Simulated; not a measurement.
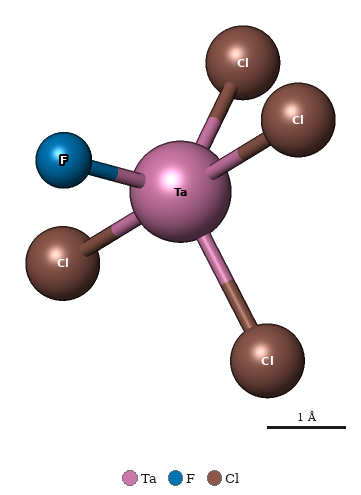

Fig. 1: The input geometry (ball-and-stick view, seen at a tilt). Sticks mark near contacts. Bond lengths as drawn: Cl–Ta 2.47 Å and F–Ta 1.93 Å.

## TaCl4F: geometry relaxation

TaCl4F, computed with RHF/def2-SVP.

It belongs to a series of runs on one base structure; here: start relaxed.

## Input
```yaml
crystal:
  periodic: [false, false, false]
  atoms:
    - { symbol: Ta, position_ang: [0.0, 0.0, 0.0] }
    - { symbol: F, position_ang: [1.93, 0.0, 0.0] }
    - { symbol: Cl, position_ang: [0.0, 0.0, 2.47] }
    - { symbol: Cl, position_ang: [0.0, 0.0, -2.47] }
    - { symbol: Cl, position_ang: [-1.235, 2.139, 0.0] }
    - { symbol: Cl, position_ang: [-1.235, -2.139, 0.0] }
basis:
  gaussian: { orbitals: def2-SVP }
hamiltonian:
  xc: hf
relax:
  f_tol: 0.02
  max_steps: 40
output:
  orbitals: {}
```

Run on 2 threads of Intel Xeon @ 2.50GHz (Skylake/Cascade Lake), 32 GiB of memory available, shared host.

Launched with:
```bash
dft run input.yaml --threads 2 --pin off --max-ram 3072MiB --backend cpu --events-out ev --progress --plain --runs-dir out
```

## The program's output
```
The last accepted step is kept in [file] (removed where the run ends without a failure and the disk answers)
Engine: dft, x86_64-unknown-linux-gnu
Functional definition: HF
  exchange = exact_x
  correlation = 0
1175 factors; integrals over basis functions are off by at most 2.8e-4 eV
mean field evaluation 1: about -54234.7958 eV, gradient 5.5e1 eV
mean field evaluation 2: about -54234.9415 eV, gradient 5.6e1 eV
mean field evaluation 4: about -54243.5874 eV, gradient 4.3e0 eV
mean field evaluation 8: about -54243.6819 eV, gradient 8.2e-1 eV
mean field evaluation 16: about -54243.6870 eV, gradient 1.5e-5 eV
mean field -54243.68697537 eV, -1993.4187286532 hartree, gradient 1.5e-5 eV, S^2 0.000000; 0 other end points of the search recorded, 0 dependent functions left out
the calculation of the forces begins
reference -54243.68697537 eV, -1993.4187286532 hartree; 45, 45 occupied and 73, 73 virtual orbitals, 1175 factors
relax step   1: F+E_penalty+E_count = -54243.68697537 eV  Δ(F+E_penalty+E_count) = +0.000e0 eV  max|allowed force component| = 3.075e0 eV/Å  Δτ_max = 0.0000 Å  (42 SCF iters, accepted)
these checks for a lower state are left out or cut short: starts, cluster_reference, orbital_swaps, neighbouring_geometries, increment
1175 factors; integrals over basis functions are off by at most 2.9e-4 eV
mean field -54244.56562690 eV, -1993.4510185016 hartree, gradient 1.4e-5 eV, S^2 0.000000; 0 other end points of the search recorded, 0 dependent functions left out
the calculation of the forces begins
reference -54244.56562690 eV, -1993.4510185016 hartree; 45, 45 occupied and 73, 73 virtual orbitals, 1175 factors
relax step   2: F+E_penalty+E_count = -54244.56562690 eV  Δ(F+E_penalty+E_count) = -8.787e-1 eV  max|allowed force component| = 1.148e0 eV/Å  Δτ_max = 0.1971 Å  (44 SCF iters, accepted)
these checks for a lower state are left out or cut short: starts, cluster_reference, orbital_swaps, neighbouring_geometries, increment
1175 factors; integrals over basis functions are off by at most 2.7e-4 eV
mean field evaluation 32: about -54244.6874 eV, gradient 1.5e-2 eV
mean field -54244.68736025 eV, -1993.4554921195 hartree, gradient 1.5e-5 eV, S^2 0.000000; 0 other end points of the search recorded, 0 dependent functions left out
the calculation of the forces begins
reference -54244.68736025 eV, -1993.4554921195 hartree; 45, 45 occupied and 73, 73 virtual orbitals, 1175 factors
relax step   3: F+E_penalty+E_count = -54244.68736025 eV  Δ(F+E_penalty+E_count) = -1.217e-1 eV  max|allowed force component| = 1.387e-1 eV/Å  Δτ_max = 0.0690 Å  (41 SCF iters, accepted)
these checks for a lower state are left out or cut short: starts, cluster_reference, orbital_swaps, neighbouring_geometries, increment
1175 factors; integrals over basis functions are off by at most 2.7e-4 eV
mean field -54244.69064208 eV, -1993.4556127244 hartree, gradient 1.5e-5 eV, S^2 0.000000; 0 other end points of the search recorded, 0 dependent functions left out
the calculation of the forces begins
reference -54244.69064208 eV, -1993.4556127244 hartree; 45, 45 occupied and 73, 73 virtual orbitals, 1175 factors
relax step   4: F+E_penalty+E_count = -54244.69064208 eV  Δ(F+E_penalty+E_count) = -3.282e-3 eV  max|allowed force component| = 1.193e-1 eV/Å  Δτ_max = 0.0403 Å  (41 SCF iters, accepted)
these checks for a lower state are left out or cut short: starts, cluster_reference, orbital_swaps, neighbouring_geometries, increment
1175 factors; integrals over basis functions are off by at most 2.7e-4 eV
mean field -54244.69095550 eV, -1993.4556242424 hartree, gradient 1.6e-5 eV, S^2 0.000000; 0 other end points of the search recorded, 0 dependent functions left out
the calculation of the forces begins
reference -54244.69095550 eV, -1993.4556242424 hartree; 45, 45 occupied and 73, 73 virtual orbitals, 1175 factors
relax step   5: F+E_penalty+E_count = -54244.69095550 eV  Δ(F+E_penalty+E_count) = -3.134e-4 eV  max|allowed force component| = 4.561e-2 eV/Å  Δτ_max = 0.0127 Å  (42 SCF iters, accepted)
these checks for a lower state are left out or cut short: starts, cluster_reference, orbital_swaps, neighbouring_geometries, increment
1175 factors; integrals over basis functions are off by at most 2.7e-4 eV
mean field evaluation 64: about -54244.6911 eV, gradient 1.8e-4 eV
mean field -54244.69105350 eV, -1993.4556278440 hartree, gradient 1.6e-5 eV, S^2 0.000000; 0 other end points of the search recorded, 0 dependent functions left out
the calculation of the forces begins
reference -54244.69105350 eV, -1993.4556278440 hartree; 45, 45 occupied and 73, 73 virtual orbitals, 1175 factors
relax step   6: F+E_penalty+E_count = -54244.69105350 eV  Δ(F+E_penalty+E_count) = -9.800e-5 eV  max|allowed force component| = 9.887e-3 eV/Å  Δτ_max = 0.0028 Å  (42 SCF iters, accepted)
```

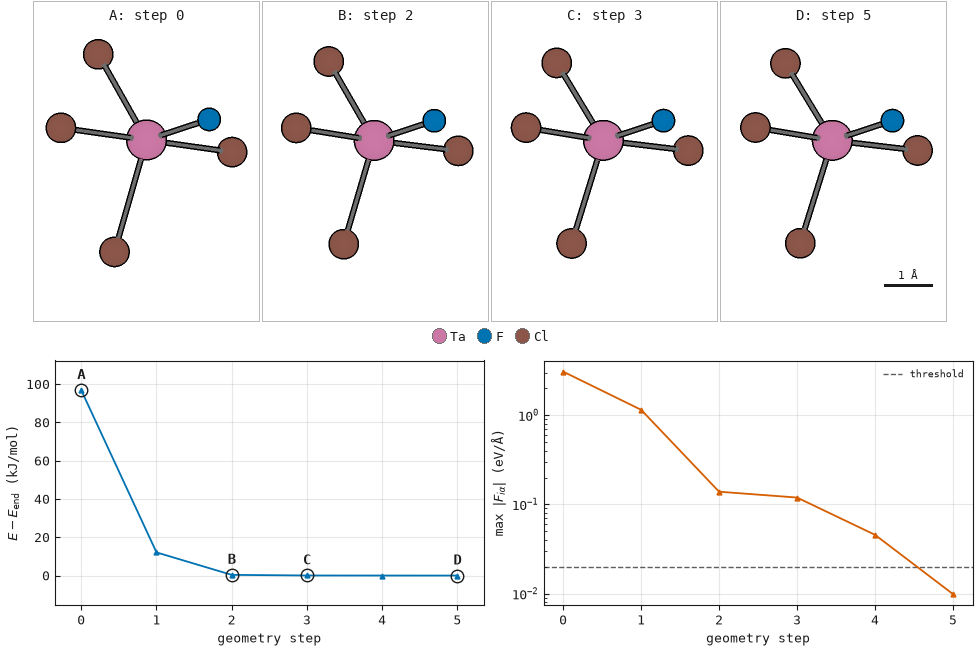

Fig. 2: Frames of the relaxation (ball-and-stick view, seen at a tilt) above the curves, on which the letters mark them (the first geometry is step 0 here and step 1 in the log).

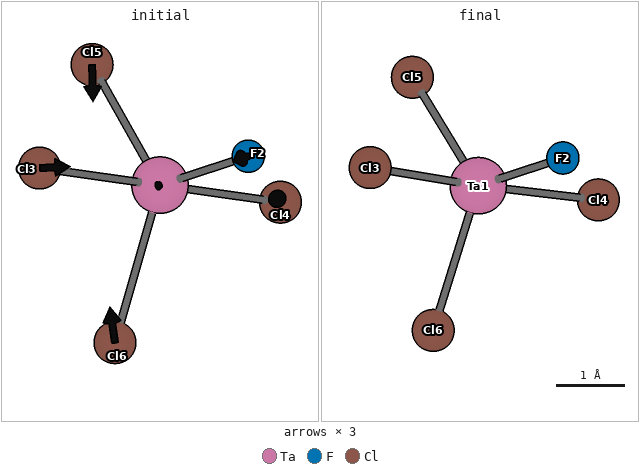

Fig. 3: Before (left) and after (right) the relaxation, at one scale (ball-and-stick view, seen at a tilt). The black arrows give the displacements, magnified 3 times. The largest moves after the best rigid fit, 0.19 Å, are those of Cl5 and Cl6. By element the largest moves are Cl 0.19 Å, F 0.12 Å, Ta 0.04 Å. Distances before and after: Ta1–Cl5 2.470 → 2.294 Å, Ta1–Cl3 2.470 → 2.343 Å, Ta1–F2 1.930 → 1.850 Å. Among the angles that change: Cl3–Ta1–Cl4 180.0° → 173.6°, Cl5–Ta1–Cl6 120.0° → 116.1°, F2–Ta1–Cl3 90.0° → 86.8°. Over 5 geometry steps the energy falls by 96.9 kJ/mol. Largest force component: 3.1 eV/Å at the start, 0.0099 eV/Å at the end. (Atoms are counted from 1 in the order of the input.)

```
1175 factors; integrals over basis functions are off by at most 2.7e-4 eV
mean field -54244.69105350 eV, -1993.4556278440 hartree, gradient 1.6e-5 eV, S^2 0.000000; 1 other end points of the search recorded, 0 dependent functions left out
the calculation of the forces begins
reference -54244.69105350 eV, -1993.4556278440 hartree; 45, 45 occupied and 73, 73 virtual orbitals, 1175 factors
Total energy: -54244.69105350 eV, -1993.4556278440 hartree
Atom 0 at    -0.037323     0.000000    -0.000000 Å, force    -0.009887    -0.000000     0.000000 eV/Å
Atom 1 at     1.812521     0.000000     0.000000 Å, force     0.007490    -0.000000     0.000000 eV/Å
Atom 2 at     0.092999    -0.000000     2.339397 Å, force    -0.000608    -0.000000    -0.000764 eV/Å
Atom 3 at     0.092999    -0.000000    -2.339397 Å, force    -0.000608     0.000000     0.000764 eV/Å
Atom 4 at    -1.250598     1.947074     0.000000 Å, force     0.001807    -0.003999    -0.000000 eV/Å
Atom 5 at    -1.250598    -1.947074     0.000000 Å, force     0.001807     0.003999     0.000000 eV/Å
Dipole moment:    -0.160172    -0.000000     0.000000 e Å
```

## Trajectory as extended XYZ (Å, eV, eV/Å), 6 frames, from step=1 to step=6
```
6
Properties=species:S:1:pos:R:3:forces:R:3 step=1 energy=-54243.68697
Ta    0.0000    0.0000    0.0000    0.1989   0.0000   0.0000
F     1.9300    0.0000    0.0000   -3.0745   0.0000   0.0000
Cl    0.0000    0.0000    2.4700    0.0457   0.0000  -2.2797
Cl    0.0000    0.0000   -2.4700    0.0457   0.0000   2.2797
Cl   -1.2350    2.1390    0.0000    1.3921  -2.4218   0.0000
Cl   -1.2350   -2.1390    0.0000    1.3921   2.4218   0.0000
6
Properties=species:S:1:pos:R:3:forces:R:3 step=2 energy=-54244.56563
Ta   -0.0538    0.0000    0.0000    1.1481   0.0000   0.0000
F     1.7948    0.0000    0.0000    0.1201   0.0000   0.0000
Cl    0.0004    0.0000    2.2982    0.1054   0.0000   1.0291
Cl    0.0004    0.0000   -2.2982    0.1054   0.0000  -1.0291
Cl   -1.1409    1.9658    0.0000   -0.7395   1.0734   0.0000
Cl   -1.1409   -1.9658    0.0000   -0.7395  -1.0734   0.0000
6
Properties=species:S:1:pos:R:3:forces:R:3 step=3 energy=-54244.68736
Ta   -0.0413    0.0000    0.0000    0.1387   0.0000   0.0000
F     1.8093    0.0000    0.0000   -0.1037   0.0000   0.0000
Cl    0.0549    0.0000    2.3383    0.0242   0.0000   0.0429
Cl    0.0549    0.0000   -2.3383    0.0242   0.0000  -0.0429
Cl   -1.2089    1.9775    0.0000   -0.0417  -0.0251   0.0000
Cl   -1.2089   -1.9775    0.0000   -0.0417   0.0251   0.0000
6
Properties=species:S:1:pos:R:3:forces:R:3 step=4 energy=-54244.69064
Ta   -0.0345    0.0000    0.0000   -0.1193   0.0000   0.0000
F     1.8133    0.0000    0.0000    0.0474   0.0000   0.0000
Cl    0.0825    0.0000    2.3399    0.0126   0.0000  -0.0032
Cl    0.0825    0.0000   -2.3399    0.0126   0.0000   0.0032
Cl   -1.2419    1.9543    0.0000    0.0234  -0.0432   0.0000
Cl   -1.2419   -1.9543    0.0000    0.0234   0.0432   0.0000
6
Properties=species:S:1:pos:R:3:forces:R:3 step=5 energy=-54244.69095
Ta   -0.0389    0.0000    0.0000   -0.0425   0.0000   0.0000
F     1.8097    0.0000    0.0000    0.0456   0.0000   0.0000
Cl    0.0952    0.0000    2.3392   -0.0088   0.0000  -0.0018
Cl    0.0952    0.0000   -2.3392   -0.0088   0.0000   0.0018
Cl   -1.2506    1.9490    0.0000    0.0073  -0.0197   0.0000
Cl   -1.2506   -1.9490    0.0000    0.0073   0.0197   0.0000
6
Properties=species:S:1:pos:R:3:forces:R:3 step=6 energy=-54244.69105
Ta   -0.0373    0.0000    0.0000   -0.0099   0.0000   0.0000
F     1.8125    0.0000    0.0000    0.0075   0.0000   0.0000
Cl    0.0930    0.0000    2.3394   -0.0006   0.0000  -0.0008
Cl    0.0930    0.0000   -2.3394   -0.0006   0.0000   0.0008
Cl   -1.2506    1.9471    0.0000    0.0018  -0.0040   0.0000
Cl   -1.2506   -1.9471    0.0000    0.0018   0.0040   0.0000
```

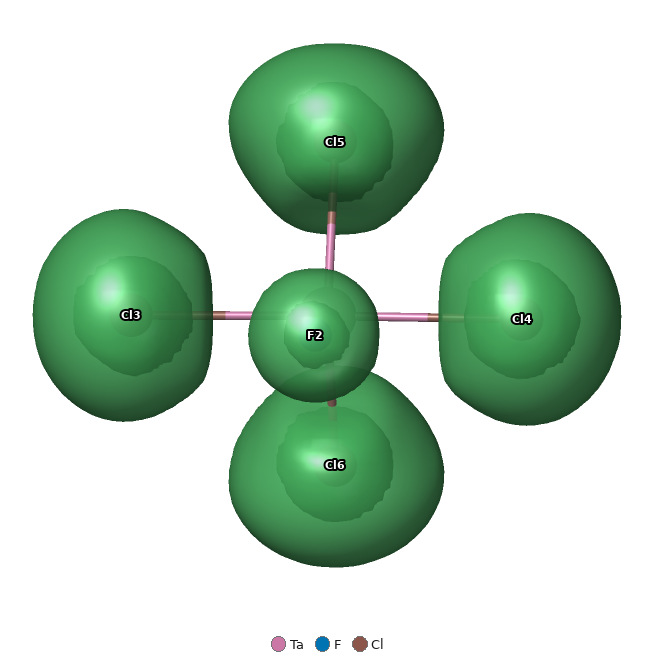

Fig. 4: Isosurface of the ELF at 0.75 (green), seen face on. Core shells and regions of very low density are left out. Values along some short contacts: Ta–F (1.85 Å): the ELF peaks at about 0.85 in the valence shell of F, 0.5 Å from its nucleus, and drops to about 0.20 between the two atoms. Ta–Cl (2.29 Å): the ELF peaks at about 0.85 in the valence shell of Cl, 0.8 Å from its nucleus, and is about 0.45 at the midpoint.

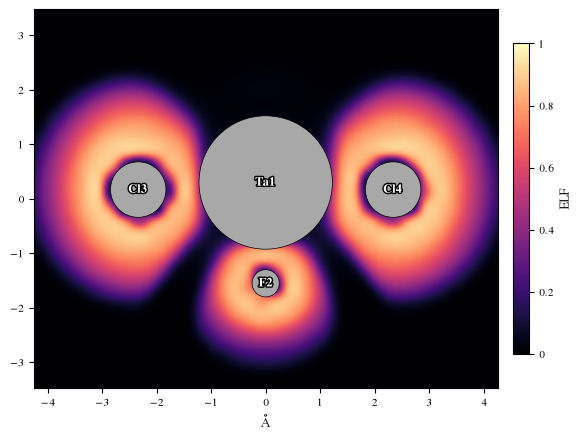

Fig. 5: ELF on the plane of atoms Cl3, Ta1 and Cl4. Grey discs, where drawn, cover atomic cores. Atoms in the plane: Ta, F and Cl. Ta–F (1.85 Å): the ELF peaks at about 0.85 in the valence shell of F, 0.5 Å from its nucleus, and drops to about 0.20 between the two atoms. Ta–Cl (2.34 Å): the ELF peaks at about 0.90 in the valence shell of Cl, 0.8 Å from its nucleus, and is about 0.35 at the midpoint.

## Key numbers

```json
{"quantity": "outcome", "value": "converged"}
{"quantity": "total energy", "value": "−54244.6911 eV"}
{"quantity": "mean-field energy", "value": "−54244.6911 eV"}
{"quantity": "largest force (length of the vector) at the end", "value": "0.010 eV/Å"}
{"quantity": "wall time", "value": "38 s (CPU time 73 s)"}
{"quantity": "peak memory", "value": "0.31 GiB"}
```
